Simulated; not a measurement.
# GeH3ClF: geometry relaxation

- system: GeH3ClF, multiplicity 2
- method: UKS PBE0-D4/def2-SVPD

The input holds or restrains some coordinates. It belongs to a series of runs on one base structure; here: pulled along the bonds that form and break, towards end B. Figures and captions count atoms from 1; the log counts them from 0 in places.

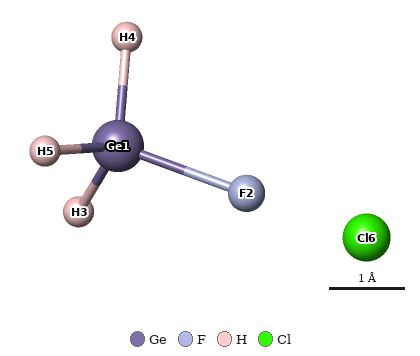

Fig. 1: The input geometry (ball-and-stick view, seen at a tilt; atoms are numbered from 1 in the order of the input). Sticks mark near contacts. Bond lengths as drawn: F–Ge 1.93 Å and Ge–H 1.55 Å.

## Input
```yaml
crystal:
  periodic: [false, false, false]
  atoms:
    - { symbol: Ge, position_ang: [0.0, 0.0, 0.0] }
    - { symbol: F, position_ang: [0.0, 0.0, 1.93] }
    - { symbol: H, position_ang: [1.4616, 0.0, -0.5162] }
    - { symbol: H, position_ang: [-0.73, 1.2648, -0.5162] }
    - { symbol: H, position_ang: [-0.73, -1.2648, -0.5162] }
    - { symbol: Cl, position_ang: [0.0, 0.0, 3.73] }
magnetization:
  spin_polarized: true
  initial_magnetization: 1
basis:
  gaussian: { orbitals: def2-SVPD }
hamiltonian:
  xc: pbe0
  dispersion: d4
relax:
  f_tol: 0.15
  max_steps: 25
  restrain:
    - { distance: [1, 5], at: 1.5, k: 30.0 }
    - { distance: [0, 1], at: 2.88, k: 30.0 }
output:
  orbitals: {}
```

Launch command:
```bash
dft run input.yaml --threads 4 --pin off --max-ram 5120MiB --backend cpu --events-out ev --progress --plain --runs-dir out
```

## What the program printed
```
The last accepted step is kept in [file] (removed where the run ends without a failure and the disk answers)
Engine: dft, aarch64-unknown-linux-gnu
Functional definition: PBE0
  parameter a = 0.25
  parameter kappa = 0.804
  parameter beta = 0.06672455060314922
  exchange = (1 - a)*pbe_x(kappa = kappa, mu = beta*pi^2/3) + a*exact_x
  correlation = pbe_c(beta = beta)
1127 factors; integrals over basis functions are off by at most 3.6e-4 eV
mean field evaluation 1: about -71776.0027 eV, gradient 1.9e1 eV
mean field evaluation 2: about -71774.4209 eV, gradient 3.0e1 eV
mean field evaluation 4: about -71777.1908 eV, gradient 1.2e0 eV
mean field evaluation 8: about -71777.2097 eV, gradient 2.6e-2 eV
mean field evaluation 16: about -71777.2098 eV, gradient 3.2e-5 eV
mean field -71777.20975297 eV, -2637.7638060815 hartree, gradient 3.2e-5 eV, S^2 0.753468; 0 other end points of the search recorded, 0 dependent functions left out
the calculation of the forces begins
reference -71777.20978768 eV, -2637.7638073571 hartree; 31, 30 occupied and 81, 82 virtual orbitals, 1127 factors
relax step   1: F+E_penalty+E_count = -71777.28209940 eV  Δ(F+E_penalty+E_count) = +0.000e0 eV  max|allowed force component| = 7.124e0 eV/Å  E_restraint = 14.88750000 eV  max|allowed force component, restraints' pulls added| = 3.038e1 eV/Å  Δτ_max = 0.0000 Å  (31 SCF iters, accepted)
  distance F 1 - Cl 5 = 1.8000 Å
  distance Ge 0 - F 1 = 1.9300 Å
these checks for a lower state are left out or cut short: starts, cluster_reference, orbital_swaps, neighbouring_geometries, increment
1127 factors; integrals over basis functions are off by at most 4.3e-4 eV
mean field -71776.42627829 eV, -2637.7350139179 hartree, gradient 9.9e-6 eV, S^2 0.757464; 0 other end points of the search recorded, 0 dependent functions left out
the calculation of the forces begins
reference -71776.42631611 eV, -2637.7350153078 hartree; 31, 30 occupied and 81, 82 virtual orbitals, 1127 factors
relax step   2: F+E_penalty+E_count = -71776.49755760 eV  Δ(F+E_penalty+E_count) = +7.845e-1 eV  max|allowed force component| = 5.639e0 eV/Å  E_restraint = 6.50638727 eV  max|allowed force component, restraints' pulls added| = 1.962e1 eV/Å  Δτ_max = 0.1904 Å  (41 SCF iters, accepted)
  distance F 1 - Cl 5 = 1.7217 Å
  distance Ge 0 - F 1 = 2.2598 Å
these checks for a lower state are left out or cut short: starts, cluster_reference, orbital_swaps, neighbouring_geometries, increment
1127 factors; integrals over basis functions are off by at most 6.7e-4 eV
mean field evaluation 32: about -71775.6684 eV, gradient 7.1e-3 eV
mean field -71775.66836408 eV, -2637.7071610844 hartree, gradient 2.8e-5 eV, S^2 0.754725; 0 other end points of the search recorded, 0 dependent functions left out
the calculation of the forces begins
reference -71775.66840344 eV, -2637.7071625310 hartree; 31, 30 occupied and 81, 82 virtual orbitals, 1127 factors
relax step   3: F+E_penalty+E_count = -71775.73781524 eV  Δ(F+E_penalty+E_count) = +7.597e-1 eV  max|allowed force component| = 4.237e0 eV/Å  E_restraint = 1.07731497 eV  max|allowed force component, restraints' pulls added| = 7.012e0 eV/Å  Δτ_max = 0.1915 Å  (40 SCF iters, accepted)
  distance F 1 - Cl 5 = 1.5931 Å
  distance Ge 0 - F 1 = 2.6287 Å
these checks for a lower state are left out or cut short: starts, cluster_reference, orbital_swaps, neighbouring_geometries, increment
1127 factors; integrals over basis functions are off by at most 6.7e-4 eV
mean field -71775.71221168 eV, -2637.7087724539 hartree, gradient 4.3e-5 eV, S^2 0.754045; 0 other end points of the search recorded, 0 dependent functions left out
the calculation of the forces begins
reference -71775.71225195 eV, -2637.7087739339 hartree; 31, 30 occupied and 81, 82 virtual orbitals, 1127 factors
relax step   4: F+E_penalty+E_count = -71775.77640593 eV  Δ(F+E_penalty+E_count) = -3.859e-2 eV  max|allowed force component| = 3.139e0 eV/Å  E_restraint = 0.13917930 eV  max|allowed force component, restraints' pulls added| = 8.483e-1 eV/Å  Δτ_max = 0.1946 Å  (37 SCF iters, accepted)
  distance F 1 - Cl 5 = 1.5960 Å
  distance Ge 0 - F 1 = 2.8875 Å
these checks for a lower state are left out or cut short: starts, cluster_reference, orbital_swaps, neighbouring_geometries, increment
1127 factors; integrals over basis functions are off by at most 6.5e-4 eV
mean field -71775.82366273 eV, -2637.7128682047 hartree, gradient 2.1e-5 eV, S^2 0.752976; 0 other end points of the search recorded, 0 dependent functions left out
the calculation of the forces begins
reference -71775.82370340 eV, -2637.7128696991 hartree; 31, 30 occupied and 81, 82 virtual orbitals, 1127 factors
relax step   5: F+E_penalty+E_count = -71775.88719015 eV  Δ(F+E_penalty+E_count) = -1.108e-1 eV  max|allowed force component| = 2.682e0 eV/Å  E_restraint = 0.16374103 eV  max|allowed force component, restraints' pulls added| = 4.831e-1 eV/Å  Δτ_max = 0.0874 Å  (34 SCF iters, accepted)
  distance F 1 - Cl 5 = 1.6044 Å
  distance Ge 0 - F 1 = 2.8827 Å
these checks for a lower state are left out or cut short: starts, cluster_reference, orbital_swaps, neighbouring_geometries, increment
1127 factors; integrals over basis functions are off by at most 6.8e-4 eV
mean field -71775.60206210 eV, -2637.7047245318 hartree, gradient 2.1e-5 eV, S^2 0.752009; 0 other end points of the search recorded, 0 dependent functions left out
the calculation of the forces begins
reference -71775.60210119 eV, -2637.7047259682 hartree; 31, 30 occupied and 81, 82 virtual orbitals, 1127 factors
relax step   6: F+E_penalty+E_count = -71775.66485296 eV  Δ(F+E_penalty+E_count) = +2.223e-1 eV  max|allowed force component| = 2.641e0 eV/Å  E_restraint = 0.12076765 eV  max|allowed force component, restraints' pulls added| = 1.745e0 eV/Å  Δτ_max = 0.1900 Å  (38 SCF iters, rejected (line search))
  distance F 1 - Cl 5 = 1.5895 Å
  distance Ge 0 - F 1 = 2.8858 Å
these checks for a lower state are left out or cut short: starts, cluster_reference, orbital_swaps, neighbouring_geometries, increment
1127 factors; integrals over basis functions are off by at most 6.8e-4 eV
mean field evaluation 64: about -71775.8056 eV, gradient 1.6e-3 eV
mean field -71775.80557323 eV, -2637.7122034278 hartree, gradient 1.2e-5 eV, S^2 0.752440; 0 other end points of the search recorded, 0 dependent functions left out
the calculation of the forces begins
reference -71775.80561356 eV, -2637.7122049099 hartree; 31, 30 occupied and 81, 82 virtual orbitals, 1127 factors
relax step   7: F+E_penalty+E_count = -71775.86900421 eV  Δ(F+E_penalty+E_count) = +1.819e-2 eV  max|allowed force component| = 2.908e0 eV/Å  E_restraint = 0.12528896 eV  max|allowed force component, restraints' pulls added| = 1.661e-1 eV/Å  Δτ_max = 0.0559 Å  (36 SCF iters, accepted)
  distance F 1 - Cl 5 = 1.5914 Å
  distance Ge 0 - F 1 = 2.8803 Å
these checks for a lower state are left out or cut short: starts, cluster_reference, orbital_swaps, neighbouring_geometries, increment
1127 factors; integrals over basis functions are off by at most 6.7e-4 eV
mean field -71775.81418818 eV, -2637.7125200216 hartree, gradient 1.3e-5 eV, S^2 0.752490; 0 other end points of the search recorded, 0 dependent functions left out
the calculation of the forces begins
reference -71775.81422857 eV, -2637.7125215056 hartree; 31, 30 occupied and 81, 82 virtual orbitals, 1127 factors
relax step   8: F+E_penalty+E_count = -71775.87760322 eV  Δ(F+E_penalty+E_count) = -8.599e-3 eV  max|allowed force component| = 2.826e0 eV/Å  E_restraint = 0.13333557 eV  max|allowed force component, restraints' pulls added| = 6.588e-3 eV/Å  Δτ_max = 0.0058 Å  (34 SCF iters, accepted)
  distance F 1 - Cl 5 = 1.5943 Å
  distance Ge 0 - F 1 = 2.8806 Å
```

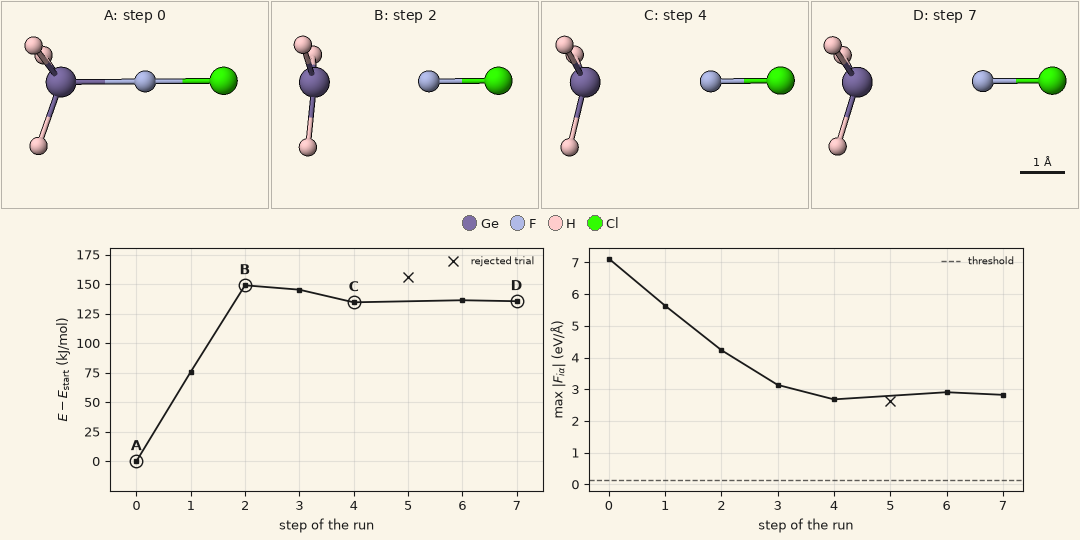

Fig. 2: Frames of the restrained relaxation (ball-and-stick view, seen on its broad side) above the curves, on which the letters mark them (the first geometry is step 0 here and step 1 in the log).

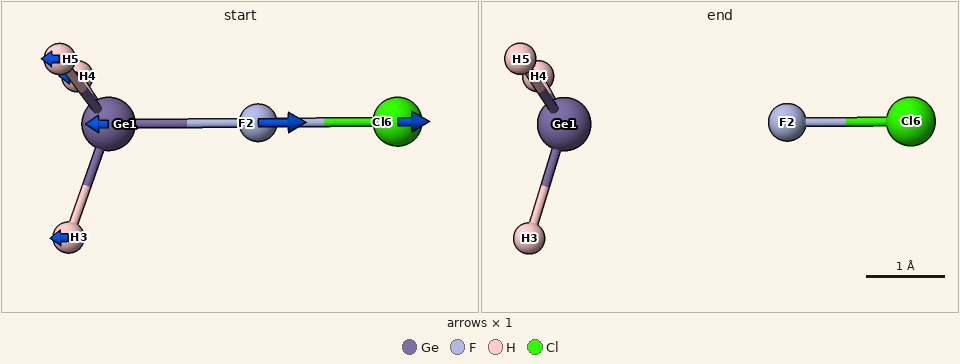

Fig. 3: Before (left) and after (right) the restrained relaxation, at one scale (ball-and-stick view, seen on its broad side). The blue arrows give the displacements, at true length. Over 7 geometry steps the energy rises by 135.5 kJ/mol. The largest force component goes from 7.1 to 2.8 eV/Å. The line search rejected the trial step at point 5 (counted from 0) and went back. The largest move after the best rigid fit is that of F2, 0.64 Å. Largest moves by element: F 0.64 Å, Cl 0.43 Å, Ge 0.32 Å, H 0.25 Å. Among the contacts that change: Ge1–F2 1.930 → 2.881 Å, F2–Cl6 1.800 → 1.594 Å, Ge1–H3 1.550 → 1.538 Å. Bonds break: Ge1–F2 (1.93 → 2.88 Å). Among the angles that change: H3–Ge1–H4 109.5° → 111.8°. (Atoms are counted from 1 in the order of the input.)

```
1127 factors; integrals over basis functions are off by at most 6.7e-4 eV
mean field -71775.81418818 eV, -2637.7125200216 hartree, gradient 1.3e-5 eV, S^2 0.752490; 1 other end points of the search recorded, 0 dependent functions left out
the calculation of the forces begins
reference -71775.81422857 eV, -2637.7125215056 hartree; 31, 30 occupied and 81, 82 virtual orbitals, 1127 factors
Total energy: -71775.87764360 eV, -2637.7148519651 hartree
Atom 0 at     0.000672     0.000000    -0.315081 Å, force    -0.000423     0.000000    -0.024290 eV/Å
Atom 1 at    -0.000964    -0.000008     2.565509 Å, force    -0.001808    -0.000020    -2.804991 eV/Å
Atom 2 at     1.471277     0.000001    -0.766642 Å, force     0.002836    -0.000001     0.001250 eV/Å
Atom 3 at    -0.734844     1.273661    -0.766087 Å, force    -0.001299     0.002457     0.001212 eV/Å
Atom 4 at    -0.734844    -1.273659    -0.766089 Å, force    -0.001299    -0.002458     0.001211 eV/Å
Atom 5 at     0.000303     0.000006     4.159788 Å, force     0.001994     0.000022     2.825609 eV/Å
Dipole moment:     0.000182     0.000001    -0.018412 e Å
```

## Trajectory as extended XYZ (Å, eV, eV/Å), 8 frames, from step=1 to step=8
```
6
Properties=species:S:1:pos:R:3:forces:R:3 step=1 energy=-71777.28210
Ge    0.0000    0.0000    0.0000    0.0190   0.0000  -0.0873
F     0.0000    0.0000    1.9300   -0.0003   0.0000  -7.1236
H     1.4616    0.0000   -0.5162   -0.1580   0.0000   0.4719
H    -0.7300    1.2648   -0.5162    0.0697  -0.1209   0.4664
H    -0.7300   -1.2648   -0.5162    0.0697   0.1209   0.4664
Cl    0.0000    0.0000    3.7300    0.0000   0.0000   5.8063
6
Properties=species:S:1:pos:R:3:forces:R:3 step=2 energy=-71776.49756
Ge    0.0003    0.0000   -0.1904    0.0098   0.0000   1.2439
F     0.0000    0.0000    2.0695    0.0002   0.0000  -5.6386
H     1.4757    0.0000   -0.5195    0.2887   0.0000  -0.0339
H    -0.7372    1.2772   -0.5196   -0.1493   0.2592  -0.0360
H    -0.7372   -1.2772   -0.5196   -0.1493  -0.2592  -0.0360
Cl    0.0000    0.0000    3.7911   -0.0001   0.0000   4.5006
6
Properties=species:S:1:pos:R:3:forces:R:3 step=3 energy=-71775.73782
Ge    0.0005    0.0000   -0.3819    0.0015   0.0000   0.5269
F    -0.0001    0.0000    2.2468   -0.0001   0.0000  -4.2188
H     1.4914    0.0000   -0.5311    0.4192   0.0000  -0.1815
H    -0.7451    1.2910   -0.5312   -0.2104   0.3655  -0.1818
H    -0.7451   -1.2910   -0.5312   -0.2104  -0.3655  -0.1818
Cl    0.0000    0.0000    3.8399    0.0002   0.0000   4.2368
6
Properties=species:S:1:pos:R:3:forces:R:3 step=4 energy=-71775.77641
Ge    0.0006    0.0000   -0.4491   -0.0001   0.0000   0.6222
F    -0.0013    0.0000    2.4385   -0.0027   0.0000  -3.1390
H     1.5036    0.0000   -0.6378    0.1375   0.0000  -0.1927
H    -0.7509    1.3016   -0.6373   -0.0689   0.1195  -0.1929
H    -0.7509   -1.3016   -0.6373   -0.0689  -0.1195  -0.1929
Cl    0.0005    0.0000    4.0345    0.0031   0.0000   3.0953
6
Properties=species:S:1:pos:R:3:forces:R:3 step=5 energy=-71775.88719
Ge    0.0002    0.0000   -0.3652    0.0003   0.0000   0.3759
F     0.0029    0.0000    2.5175    0.0070   0.0000  -2.6823
H     1.4910    0.0000   -0.7210   -0.0243   0.0000  -0.1149
H    -0.7452    1.2911   -0.7209    0.0123  -0.0215  -0.1145
H    -0.7452   -1.2911   -0.7209    0.0123   0.0215  -0.1145
Cl   -0.0022    0.0000    4.1219   -0.0077   0.0000   2.6503
6
Properties=species:S:1:pos:R:3:forces:R:3 step=6 energy=-71775.66485 accepted=F
Ge    0.0020    0.0000   -0.1894    0.0053   0.0000  -1.9208
F    -0.0097    0.0000    2.6964   -0.0221   0.0000  -2.5687
H     1.4169    0.0000   -0.8959   -0.1736   0.0000   0.6193
H    -0.7064    1.2257   -0.8928    0.0838  -0.1439   0.6146
H    -0.7064   -1.2257   -0.8928    0.0838   0.1439   0.6146
Cl    0.0052    0.0000    4.2859    0.0229   0.0000   2.6411
6
Properties=species:S:1:pos:R:3:forces:R:3 step=7 energy=-71775.86900
Ge    0.0006    0.0000   -0.3093   -0.0010   0.0000  -0.0734
F     0.0010    0.0000    2.5710    0.0032   0.0000  -2.8772
H     1.4682    0.0000   -0.7712    0.0143   0.0000   0.0140
H    -0.7336    1.2710   -0.7707   -0.0066   0.0121   0.0144
H    -0.7336   -1.2710   -0.7707   -0.0066  -0.0121   0.0144
Cl   -0.0010    0.0000    4.1624   -0.0034   0.0000   2.9078
6
Properties=species:S:1:pos:R:3:forces:R:3 step=8 energy=-71775.87760
Ge    0.0007    0.0000   -0.3151   -0.0004   0.0000  -0.0243
F    -0.0010    0.0000    2.5655   -0.0018   0.0000  -2.8050
H     1.4713    0.0000   -0.7666    0.0028   0.0000   0.0013
H    -0.7348    1.2737   -0.7661   -0.0013   0.0025   0.0012
H    -0.7348   -1.2737   -0.7661   -0.0013  -0.0025   0.0012
Cl    0.0003    0.0000    4.1598    0.0020   0.0000   2.8256
```

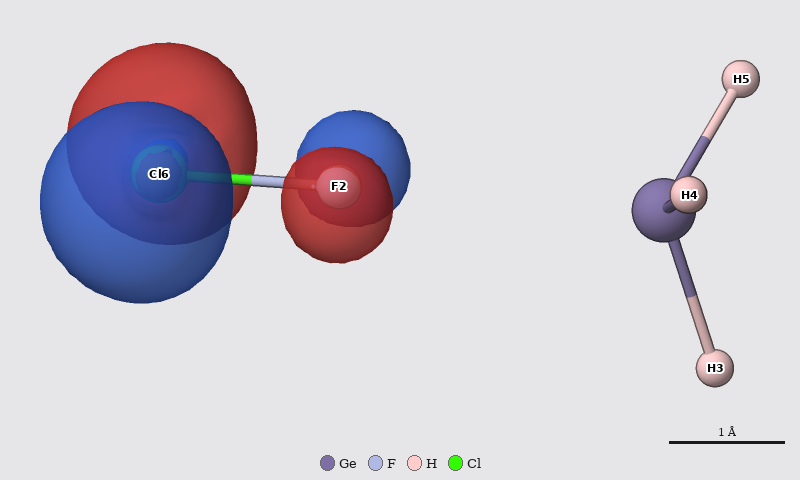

Fig. 4: The HOMO (β) at ±0.2 Å⁻³ᐟ² (red and blue are the two phases), seen at a tilt. Its energy is −9.21 eV.

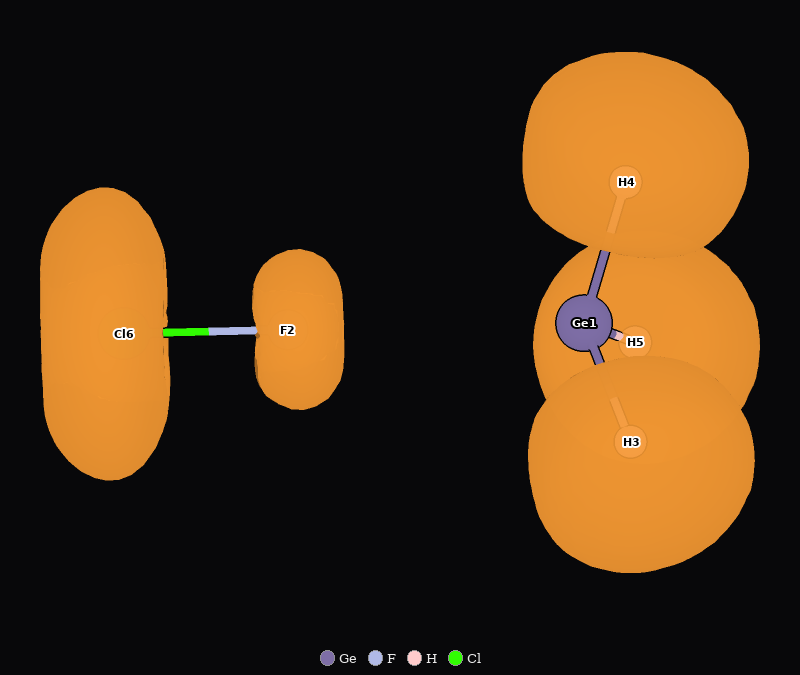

Fig. 5: Isosurface of the ELF at 0.8 (orange), seen at an oblique angle. Only the valence region is drawn (cores and ρ < 0.01 e/Å³ removed). Profiles from the grid: Ge1···F2 (2.88 Å): the ELF is only about 0.05 between them. Cl–F (1.59 Å): the ELF peaks at about 0.80 between the atoms, as expected for localised, shared-pair bonding.

## Results in brief

| quantity | value |
| --- | --- |
| outcome | converged under the restraints of the input |
| total energy | −71775.8776 eV |
| mean-field energy | −71775.8142 eV |
| ⟨S²⟩ | 0.752 |
| largest force (length of the vector) at the end, held atoms and coordinates included | 2.826 eV/Å |
| hardware | 4 threads of Arm Neoverse V1, 24 GiB of memory available, shared host |
| wall time | 22 s (CPU time 82 s) |
| peak memory | 0.36 GiB |
